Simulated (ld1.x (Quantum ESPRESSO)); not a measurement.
# Vanadium: generating and testing an ultrasoft potential

Do these settings give a usable potential? It is generated, then checked for transferability, scattering, ghosts and hardness.

Method: ld1.x (Quantum ESPRESSO) 7.5, PBE, scalar-relativistic.

## (1) The atom and the settings

Typed settings, in words:

```json
{
  "element": "vanadium (V, Z = 23)",
  "type": "ultrasoft",
  "frozen core": "[Ne]",
  "valence charge": "13",
  "reference configuration": "3s2 3p6 3d3 4s2 4p0",
  "partial waves": "3s (bound): rcut 1.30, rcutus 1.45 bohr; 4s (bound): rcut 1.30, rcutus 1.45 bohr; 3p (bound): rcut 1.80, rcutus 2.15 bohr; 4p (bound, empty): rcut 1.80, rcutus 2.15 bohr; 3d (bound): rcut 1.65, rcutus 2.05 bohr; 3d channel at 2.65 Ry: rcut 1.65, rcutus 2.05 bohr",
  "local potential": "all-electron potential smoothed inside 1.40 bohr (lloc = -1)",
  "core correction": "a·sin(br)/r model core, default radius (core density twice the valence density)",
  "augmentation charge": "PSQ, radius 1.25 bohr"
}
```

## (2) Generation

Contents of V.in:

```
 &input
   title='V', zed=23., rel=1, dft='PBE', iswitch=3,
   config='[Ar] 3d3 4s2 4p0',
   nld=3, rlderiv=2.35, eminld=-7.0, emaxld=5.0, deld=0.02
 /
 &inputp
   pseudotype=3, tm=.true., lloc=-1, rcloc=1.40,
   nlcc=.true.,
   which_augfun='PSQ', rmatch_augfun=1.25,
   file_pseudopw='V.UPF', file_wfcaegen='ae.wfc', file_wfcncgen='nc.wfc', file_beta='beta', file_chi='chi', file_wfcusgen='us.wfc'
 /
6
3S  1  0   2.00   0.00  1.30  1.45  0.0
4S  2  0   2.00   0.00  1.30  1.45  0.0
3P  2  1   6.00   0.00  1.80  2.15  0.0
4P  3  1   0.00   0.00  1.80  2.15  0.0
3D  3  2   3.00   0.00  1.65  2.05  0.0
3D  3  2   0.00   2.65  1.65  2.05  0.0
 &test
   configts(1)='3s2 3p6 3d3 4s2 4p0'
 /
```

On the command line:

```bash
$ ld1.x < V.in > V.out
```

The output, V.out (without the banner and most projector matrices):

```text
     Program LD1 v.7.5
     --------------------------- All-electron run ----------------------------

     V
     scalar relativistic calculation

     atomic number is 23.00
     dft =PBE   lsd =0 sic =0 latt =0  beta=0.20 tr2=1.0E-14
     Exchange-correlation= PBE
                           (   1   4   3   4   0   0   0)
     mesh =1181 r(mesh) = 100.93793 a.u. xmin = -7.00 dx = 0.01250
     1 Ry =  13.60569312 eV, c = 137.03599908

     n l     nl                  e(Ry)          e(Ha)          e(eV)
     1 0     1S 1( 2.00)      -394.2962      -197.1481     -5364.6728
     2 0     2S 1( 2.00)       -44.2933       -22.1466      -602.6404
     2 1     2P 1( 6.00)       -36.9815       -18.4907      -503.1587
     3 0     3S 1( 2.00)        -5.1622        -2.5811       -70.2352
     3 1     3P 1( 6.00)        -3.2370        -1.6185       -44.0412
     3 2     3D 1( 3.00)        -0.3796        -0.1898        -5.1645
     4 0     4S 1( 2.00)        -0.3456        -0.1728        -4.7020
     4 1     4P 1( 0.00)        -0.1061        -0.0531        -1.4439

     final scf error:  5.2E-15 reached in  29 iterations

     Etot =   -1898.012815 Ry,    -949.006408 Ha,  -25823.779905 eV

     Ekin =    1915.596250 Ry,     957.798125 Ha,   26063.014723 eV
     Encl =   -4517.437358 Ry,   -2258.718679 Ha,  -61462.866401 eV
     Eh   =     794.052679 Ry,     397.026339 Ha,   10803.637071 eV
     Exc  =     -90.224385 Ry,     -45.112193 Ha,   -1227.565299 eV

     normalization and overlap integrals

     s(1S/1S) =  1.000000  <r> =   0.0664  <r2> =    0.0059  r(max) =   0.0435
     s(2S/2S) =  1.000000  <r> =   0.3082  <r2> =    0.1123  r(max) =   0.2565
     s(2P/2P) =  1.000000  <r> =   0.2741  <r2> =    0.0926  r(max) =   0.2074
     s(3S/3S) =  1.000000  <r> =   0.9484  <r2> =    1.0380  r(max) =   0.8204
     s(3P/3P) =  1.000000  <r> =   1.0166  <r2> =    1.2187  r(max) =   0.8411
     s(3D/3D) =  1.000000  <r> =   1.4490  <r2> =    2.8547  r(max) =   0.8954
     s(4S/4S) =  1.000000  <r> =   3.3503  <r2> =   12.9900  r(max) =   2.7580
     s(4P/4P) =  1.000000  <r> =   4.7239  <r2> =   26.4989  r(max) =   3.6310

     ------------------------ End of All-electron run ------------------------

     --------------------- Generating US pseudopotential ---------------------

      Generating local potential from pseudized AE potential:
      Matching radius rcloc =   1.4000

      Local pseudo, rcloc= 1.404 Estimated cut-off energy=    12.56 Ry

      Computing core charge for nlcc:

       r > 0.48 : true rho core
       r < 0.48 : rho core = a sin(br)/r    a=  28.42  b=   5.54

      Integrated core pseudo-charge :   3.26
      Wfc-us  3S rcutus= 1.440  Estimated cut-off energy=    25.57 Ry
      Wfc-us  4S rcutus= 1.440  Estimated cut-off energy=    50.84 Ry
      Wfc-us  3P rcutus= 2.148  Estimated cut-off energy=    18.98 Ry
      Wfc-us  4P rcutus= 2.148  Estimated cut-off energy=    36.01 Ry
      Wfc-us  3D rcutus= 2.043  Estimated cut-off energy=    27.82 Ry
      Wfc-us  3D rcutus= 2.043  Estimated cut-off energy=    25.15 Ry

     Q pseudized with Bessel functions
     Expected ecutrho=     292.9488 due to l1=  2   l2=  2

     ------------------- End of pseudopotential generation -------------------

     [... the all-electron block is printed once more ...]


     Computing logarithmic derivative in   2.35909
     Computing logarithmic derivative in   2.35909
     Computing the partial wave expansion
     R is outside the sphere for l=    0 j= 0.00
     R is outside the sphere for l=    0 j= 0.00
     R is outside the sphere for l=    1 j= 0.00
     R is outside the sphere for l=    1 j= 0.00
     R is outside the sphere for l=    2 j= 0.00
     R is outside the sphere for l=    2 j= 0.00

     ---------------------- Testing the pseudopotential ----------------------

     V
     scalar relativistic calculation

     atomic number is 23.00   valence charge is 13.00
     dft =PBE   lsd =0 sic =0 latt =0  beta=0.20 tr2=1.0E-14
     mesh =1181 r(mesh) = 100.93793 xmin = -7.00 dx = 0.01250

     n l     nl             e AE (Ry)        e PS (Ry)    De AE-PS (Ry)
     1 0     3S   1( 2.00)       -5.16220       -5.16214       -0.00006
     2 1     3P   1( 6.00)       -3.23697       -3.23692       -0.00005
     3 2     3D   1( 3.00)       -0.37958       -0.37955       -0.00003
     2 0     4S   1( 2.00)       -0.34559       -0.34558       -0.00001
     3 1     4P   1( 0.00)       -0.10613       -0.10612       -0.00001

     eps = 2.7E-15  iter =  7

     Etot =   -1898.012815 Ry,    -949.006408 Ha,  -25823.779905 eV
     Etotps =  -152.371937 Ry,     -76.185969 Ha,   -2073.125817 eV

     Ekin =      24.105069 Ry,      12.052534 Ha,     327.966165 eV
     Encl =    -296.704281 Ry,    -148.352141 Ha,   -4036.867399 eV
     Ehrt =     116.176388 Ry,      58.088194 Ha,    1580.660287 eV
     Ecxc =     -27.342500 Ry,     -13.671250 Ha,    -372.013660 eV
     (Ecc =      -9.102722 Ry,      -4.551361 Ha,    -123.848836 eV)
     Epseu=      31.393387 Ry,      15.696694 Ha,     427.128790 eV

     ---------------------- End of pseudopotential test ----------------------
```

Run time: 1.5 s. Hardware: 1 thread of Neoverse-V2, shared host. This counts the later configuration tests of the new file too.

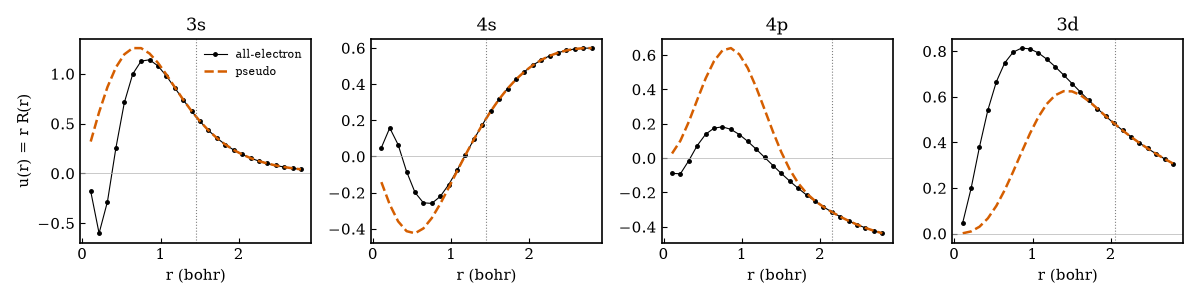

All-electron and pseudo partial waves (3s, 4s, 4p, 3d), with the matching radii dotted. The curves join 26 sampled radii, too few to resolve the innermost nodes.

## (3) Transferability test

Contents of V.test.in:

```
 &input
   title='V', zed=23., rel=1, dft='PBE', iswitch=2,
   config='[Ar] 3d3 4s2 4p0'
 /
 &test
   file_pseudo='V.UPF', nconf=8,
   configts(1)='3s2 3p6 3d3 4s2 4p0',
   configts(2)='3s2 3p6 3d3 4s1 4p0',
   configts(3)='3s2 3p6 3d3 4s0 4p0',
   configts(4)='3s2 3p6 3d2 4s0 4p0',
   configts(5)='3s2 3p6 3d3 4s1 4p1',
   configts(6)='3s2 3p6 3d4 4s0 4p0',
   configts(7)='3s2 3p6 3d2 4s2 4p1',
   configts(8)='3s2 3p6 3d3 4s0 4p1'
 /
```

On the command line:

```bash
$ ld1.x < V.test.in > V.test.out
```

V.test.out, the pseudopotential blocks, each with the warnings that came before it:

```text
     ---------------------- Testing the pseudopotential ----------------------

     V
     scalar relativistic calculation

     atomic number is 23.00   valence charge is 13.00
     dft =PBE   lsd =0 sic =0 latt =0  beta=0.20 tr2=1.0E-14
     mesh =1181 r(mesh) = 100.93793 xmin = -7.00 dx = 0.01250

     n l     nl             e AE (Ry)        e PS (Ry)    De AE-PS (Ry)
     1 0     3S   1( 2.00)       -5.16220       -5.16214       -0.00006
     2 1     3P   1( 6.00)       -3.23697       -3.23692       -0.00005
     3 2     3D   1( 3.00)       -0.37958       -0.37955       -0.00003
     2 0     4S   1( 2.00)       -0.34559       -0.34558       -0.00001
     3 1     4P   1( 0.00)       -0.10613       -0.10612       -0.00001

     eps = 2.7E-15  iter =  7

     Etot =   -1898.012815 Ry,    -949.006408 Ha,  -25823.779905 eV
     Etotps =  -152.371937 Ry,     -76.185969 Ha,   -2073.125817 eV

     Ekin =      24.105069 Ry,      12.052534 Ha,     327.966165 eV
     Encl =    -296.704281 Ry,    -148.352141 Ha,   -4036.867399 eV
     Ehrt =     116.176388 Ry,      58.088194 Ha,    1580.660287 eV
     Ecxc =     -27.342500 Ry,     -13.671250 Ha,    -372.013660 eV
     (Ecc =      -9.102722 Ry,      -4.551361 Ha,    -123.848836 eV)
     Epseu=      31.393387 Ry,      15.696694 Ha,     427.128790 eV

     ---------------------- End of pseudopotential test ----------------------

     ---------------------- Testing the pseudopotential ----------------------

     V
     [...]
     n l     nl             e AE (Ry)        e PS (Ry)    De AE-PS (Ry)
     1 0     3S   1( 2.00)       -5.72074       -5.71841       -0.00233
     2 1     3P   1( 6.00)       -3.79624       -3.79420       -0.00204
     3 2     3D   1( 3.00)       -0.92848       -0.92727       -0.00121
     2 0     4S   1( 1.00)       -0.80115       -0.80123        0.00007
     3 1     4P   1( 0.00)       -0.50232       -0.50574        0.00341

     eps = 9.6E-15  iter = 13

     Etot =   -1897.444328 Ry,    -948.722164 Ha,  -25816.045246 eV
     Etotps =  -151.803357 Ry,     -75.901678 Ha,   -2065.389887 eV
     dEtot_ae =       0.568487 Ry
     dEtot_ps =       0.568580 Ry,   Delta E=      -0.000093 Ry

     [...]
     ---------------------- End of pseudopotential test ----------------------

     ---------------------- Testing the pseudopotential ----------------------

     V
     [...]
     n l     nl             e AE (Ry)        e PS (Ry)    De AE-PS (Ry)
     1 0     3S   1( 2.00)       -6.37798       -6.37459       -0.00340
     2 1     3P   1( 6.00)       -4.45281       -4.44978       -0.00303
     3 2     3D   1( 3.00)       -1.56677       -1.56503       -0.00174
     2 0     4S   1( 0.00)       -1.30829       -1.30825       -0.00004
     3 1     4P   1( 0.00)       -0.95286       -0.97596        0.02310  !

     eps = 3.2E-15  iter = 13

     Etot =   -1896.393595 Ry,    -948.196797 Ha,  -25801.749288 eV
     Etotps =  -150.752525 Ry,     -75.376262 Ha,   -2051.092590 eV
     dEtot_ae =       1.619221 Ry
     dEtot_ps =       1.619412 Ry,   Delta E=      -0.000192 Ry

     [...]
     ---------------------- End of pseudopotential test ----------------------

     Warning: n=3, l=1 expected 1 nodes, found 2
     ---------------------- Testing the pseudopotential ----------------------

     V
     [...]
     n l     nl             e AE (Ry)        e PS (Ry)    De AE-PS (Ry)
     1 0     3S   1( 2.00)       -7.62866       -7.67971        0.05105  !
     2 1     3P   1( 6.00)       -5.68090       -5.72410        0.04320  !
     3 2     3D   1( 2.00)       -2.71620       -2.75509        0.03889  !
     2 0     4S   1( 0.00)       -2.04038       -2.04673        0.00635  !
     3 1     4P   1( 0.00)       -1.60409       -1.82441        0.22032  !

     eps = 5.8E-15  iter = 12

     Etot =   -1894.269646 Ry,    -947.134823 Ha,  -25772.851498 eV
     Etotps =  -148.613470 Ry,     -74.306735 Ha,   -2021.989273 eV
     dEtot_ae =       3.743169 Ry
     dEtot_ps =       3.758467 Ry,   Delta E=      -0.015298 Ry

     [...]
     ---------------------- End of pseudopotential test ----------------------

     ---------------------- Testing the pseudopotential ----------------------

     V
     [...]
     n l     nl             e AE (Ry)        e PS (Ry)    De AE-PS (Ry)
     1 0     3S   1( 2.00)       -5.26665       -5.25646       -0.01020  !
     2 1     3P   1( 6.00)       -3.34152       -3.33252       -0.00900  !
     3 2     3D   1( 3.00)       -0.47760       -0.47095       -0.00665  !
     2 0     4S   1( 1.00)       -0.40662       -0.40570       -0.00092
     3 1     4P   1( 1.00)       -0.15422       -0.15322       -0.00100

     eps = 2.7E-15  iter = 14

     Etot =   -1897.766798 Ry,    -948.883399 Ha,  -25820.432679 eV
     Etotps =  -152.125740 Ry,     -76.062870 Ha,   -2069.776135 eV
     dEtot_ae =       0.246017 Ry
     dEtot_ps =       0.246197 Ry,   Delta E=      -0.000180 Ry

     [...]
     ---------------------- End of pseudopotential test ----------------------

     ---------------------- Testing the pseudopotential ----------------------

     V
     [...]
     n l     nl             e AE (Ry)        e PS (Ry)    De AE-PS (Ry)
     1 0     3S   1( 2.00)       -5.37892       -5.36218       -0.01674  !
     2 1     3P   1( 6.00)       -3.46785       -3.45262       -0.01523  !
     3 2     3D   1( 4.00)       -0.66059       -0.65442       -0.00617  !
     2 0     4S   1( 0.00)       -0.69797       -0.70098        0.00301
     3 1     4P   1( 0.00)       -0.42853       -0.43158        0.00304

     eps = 7.7E-15  iter = 16

     Etot =   -1897.483868 Ry,    -948.741934 Ha,  -25816.583212 eV
     Etotps =  -151.836444 Ry,     -75.918222 Ha,   -2065.840066 eV
     dEtot_ae =       0.528947 Ry
     dEtot_ps =       0.535493 Ry,   Delta E=      -0.006546 Ry

     [...]
     ---------------------- End of pseudopotential test ----------------------

     ---------------------- Testing the pseudopotential ----------------------

     V
     [...]
     n l     nl             e AE (Ry)        e PS (Ry)    De AE-PS (Ry)
     1 0     3S   1( 2.00)       -5.64939       -5.60523       -0.04416  !
     2 1     3P   1( 6.00)       -3.70681       -3.66177       -0.04504  !
     3 2     3D   1( 2.00)       -0.78057       -0.73869       -0.04188  !
     2 0     4S   1( 2.00)       -0.48216       -0.46269       -0.01948  !
     3 1     4P   1( 1.00)       -0.19073       -0.19569        0.00496

     eps = 7.7E-15  iter = 17

     Etot =   -1897.588153 Ry,    -948.794076 Ha,  -25818.002079 eV
     Etotps =  -151.959776 Ry,     -75.979888 Ha,   -2067.518083 eV
     dEtot_ae =       0.424662 Ry
     dEtot_ps =       0.412161 Ry,   Delta E=       0.012502 Ry

     [...]
     ---------------------- End of pseudopotential test ----------------------

     Warning: n=2, l=1 expected 0 nodes, found 1
     ---------------------- Testing the pseudopotential ----------------------

     V
     [...]
     n l     nl             e AE (Ry)        e PS (Ry)    De AE-PS (Ry)
     1 0     3S   1( 2.00)       -5.81460       -5.77282       -0.04178  !
     2 1     3P   1( 6.00)       -3.88968       -3.85065       -0.03903  !
     3 2     3D   1( 3.00)       -1.01479       -0.98352       -0.03127  !
     2 0     4S   1( 0.00)       -0.85381       -0.84465       -0.00916  !
     3 1     4P   1( 1.00)       -0.54932       -0.54527       -0.00405

     eps = 3.0E-15  iter = 17

     Etot =   -1897.142618 Ry,    -948.571309 Ha,  -25811.940268 eV
     Etotps =  -151.505850 Ry,     -75.752925 Ha,   -2061.342101 eV
     dEtot_ae =       0.870197 Ry
     dEtot_ps =       0.866087 Ry,   Delta E=       0.004110 Ry

     [...]
     ---------------------- End of pseudopotential test ----------------------
```

The tests as a table, with energies relative to 3s2 3p6 3d3 4s2 4p0. A star marks tests that logged a warning.

```tsv
valence configuration	charge	ΔE all-electron (eV)	error AE − PS (meV)
3s2 3p6 3d3 4s1 4p0	+1	7.735	-1.3
3s2 3p6 3d3 4s0 4p0	+2	22.031	-2.6
3s2 3p6 3d2 4s0 4p0 *	+3	50.928	-208
3s2 3p6 3d3 4s1 4p1	0	3.347	-2.4
3s2 3p6 3d4 4s0 4p0	+1	7.197	-89
3s2 3p6 3d2 4s2 4p1	0	5.778	+170
3s2 3p6 3d3 4s0 4p1 *	+1	11.840	+56
```

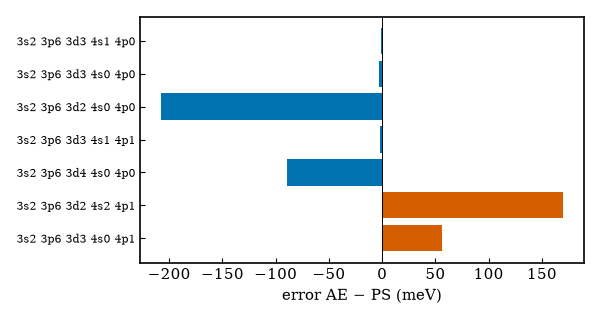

Error of the potential in each test configuration.

## (4) Scattering by logarithmic derivatives

Taken from the files of the generation run. The phase is arctan(r·u′/u) with u = r·R, unwrapped, with energies in Ry. A pole is an energy at which the radial function vanishes at the test radius. The pseudo phase is shifted by a multiple of π to meet the all-electron one at the reference energy. Levels narrower than the energy grid can be missing from the poles. Left out: p, where the overlap operator is not positive , so their phases aren't trusted. The last column is the largest difference on the grid between −1 and +1 Ry.

| channel | radius (bohr) | reference (Ry) | poles AE | poles PS | window around the reference with phases within 0.05 rad (Ry) | largest difference near zero (rad) |
| --- | --- | --- | --- | --- | --- | --- |
| s | 2.36 | -0.35 | -5.12, 3.27 | -5.12, 3.29 | the whole range | 0.000 |
| d | 2.36 | -0.38 | -0.03 | -0.03 | the whole range | 0.002 |

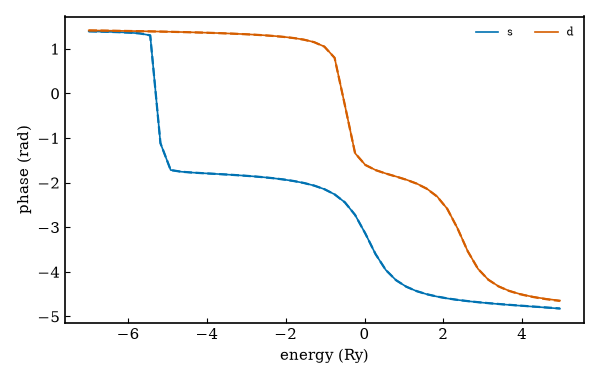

Phases by channel: all-electron solid, pseudo dashed.

## (5) Cutoff and ghost test in a Bessel basis

This step uses the generator's waves and projectors in a separate script. Basis: spherical Bessel functions vanishing at 20 bohr, q² up to the cutoff; potential fixed at the reference.

No cutoffs are read. The overlap operator is not positive in p (lowest eigenvalue -12.382), so the test is not defined there. The ghost test is not conclusive.

## (6) Results

| quantity | value |
| --- | --- |
| cutoffs | not determined |
| bound ghosts | not determined |
| largest test error (AE − PS) | -208 meV, for 3s2 3p6 3d2 4s0 4p0 (one of 2 tests with a warning) |
| largest phase difference near zero energy, channels read | 0.002 rad |
| lowest eigenvalue of the overlap (Bessel basis) | -12.382 (p) |
| density cutoff estimated by the generator | 293 Ry |

**Reading.** The overlap operator is not positive definite in p, so a plane-wave run would break down once the basis is large enough. By total energies transferability is poor: the largest error is 208 meV on 50.9 eV, for 3s2 3p6 3d2 4s0 4p0. That test lies far up in energy; among those under 40 eV, nearer to bonding, the largest error is 170 meV. No cutoffs are read. Ghosts could not be judged. Near zero energy the phases of the channels with partial waves that could be evaluated agree within 0.002 rad. All of this concerns the isolated atom, not yet a solid.
